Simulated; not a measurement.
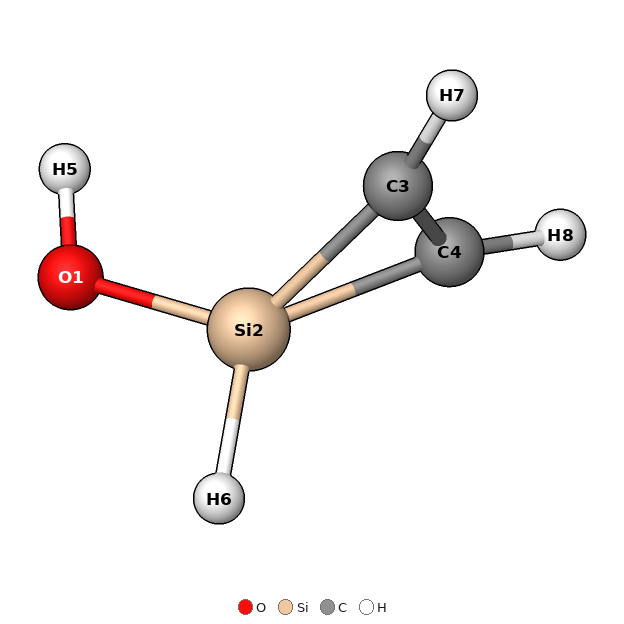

Harmonic vibrations computed with RKS PBE0-D4/def2-TZVP at a stationary point of the same level.

**Minimum or transition state?**

A minimum: no imaginary frequency, and the lowest mode lies at 251 cm⁻¹.

**List the wavenumbers.**

18 modes: 251, 287, 347, 644, 661, 727, 745, 817, 907, 927, 984, 1018, 1175, 1512, 2288, 3175, 3196, 3913 cm⁻¹.

The PBE0-D4/def2-TZVP vibrational analysis behind this (8 atoms in its input) needed 1.8 min on 2 threads of Arm Neoverse V1. The host was shared, so the time is rough. The program was a development build.
